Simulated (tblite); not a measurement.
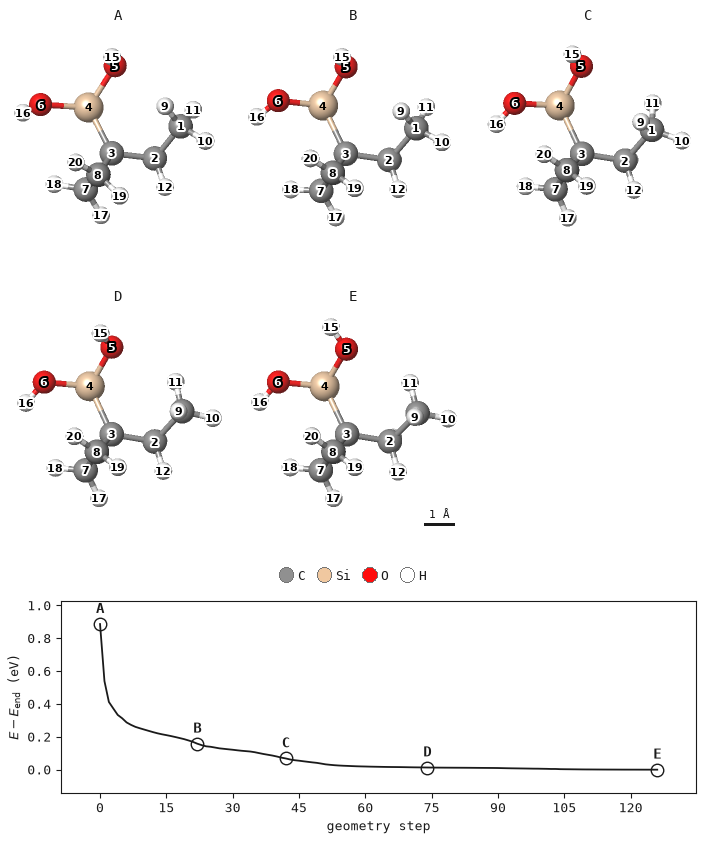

Frames of a relaxation of C₅H₁₂O₂Si, marked on the history of the run. Style: ball-and-stick. Shown at a tilt.

Computed with GFN2-xTB geometry optimisation, gas phase in tblite 0.8.0. 

What happens along the run?

Answer. An H atom moves most after the best rigid fit: 1.23 Å. Largest moves by element: H 1.23 Å, O 0.25 Å, C 0.24 Å, Si 0.14 Å. Among the contacts that change: O–Si 1.723 → 1.622 Å, O–Si 1.716 → 1.635 Å, C–Si 1.831 → 1.888 Å, C–H 1.128 → 1.080 Å. Bond angles that change, for instance: Si–O–H 108.9° → 120.1°, O–Si–O 112.2° → 104.4°, H–C–H 120.7° → 113.0°. Among other motions, torsion angles change about O–Si by about 65°, C–C by about 55°, O–Si by about 50°. The energy falls by 0.887 eV in 126 geometry steps. From step 0 to 22: an H atom moves most (0.41 Å), energy −0.729 eV. From step 22 to 42: an H atom moves most (0.46 Å), energy −0.090 eV. From step 42 to 74: an H atom moves most (0.40 Å), energy −0.055 eV. From step 74 to 126: an H atom moves most (0.40 Å), energy −0.013 eV.

Timing: the GFN2-xTB geometry optimisation behind this (20 atoms in its input) took 1 s of wall time on one thread of Arm Neoverse V1, with a peak memory of 0.18 GiB. The host was shared, so the time is rough.
